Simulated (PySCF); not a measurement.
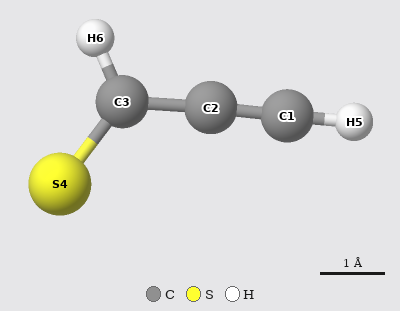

Starting structure of C₃H₂S. Style: ball-and-stick. Shown face on.

The start comes from GFN2-xTB.

The calculation used PBE0-D3(BJ)/def2-SVP geometry optimisation, gas phase in PySCF.

```xyz
6

C     1.5421   -0.1995   -0.0604
C     0.3599    0.0315   -0.0065
C    -1.0161    0.2414    0.0490
S    -2.1107   -0.9564   -0.0882
H     2.5750   -0.3824   -0.1055
H    -1.3470    1.2674    0.1900
```

Question: Where does the relaxation end?

Answer: The energy falls by 3.85 kJ/mol in 4 geometry steps. The largest force component goes from 1.1 to 0.02 eV/Å. The largest move after the best rigid fit is that of S4, 0.071 Å. By element the largest moves are S 0.071 Å, H 0.056 Å, C 0.046 Å. Near-neighbour distances that change, for instance: C1–H5 1.050 → 1.075 Å, C2–C3 1.393 → 1.415 Å, C3–H6 1.087 → 1.103 Å, C1–C2 1.206 → 1.216 Å. Bond angles that change, for instance: C2–C3–H6 116.6° → 114.6°.

The structure at the end:

```xyz
6

C     1.5616   -0.1819   -0.0588
C     0.3582   -0.0137   -0.0136
C    -1.0374    0.2150    0.0450
S    -2.1782   -0.9354   -0.0834
H     2.6222   -0.3521   -0.1015
H    -1.3233    1.2701    0.1908
```

The end point in the same view:

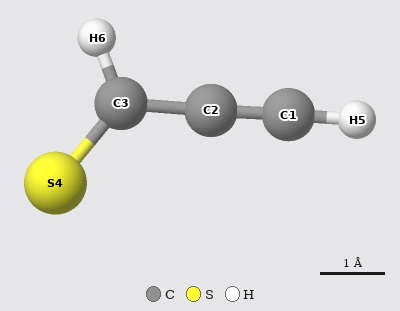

Cost: the PBE0-D3(BJ)/def2-SVP geometry optimisation behind this (6 atoms in its input) took 8.8 s (wall time) on one thread (processor not recorded).
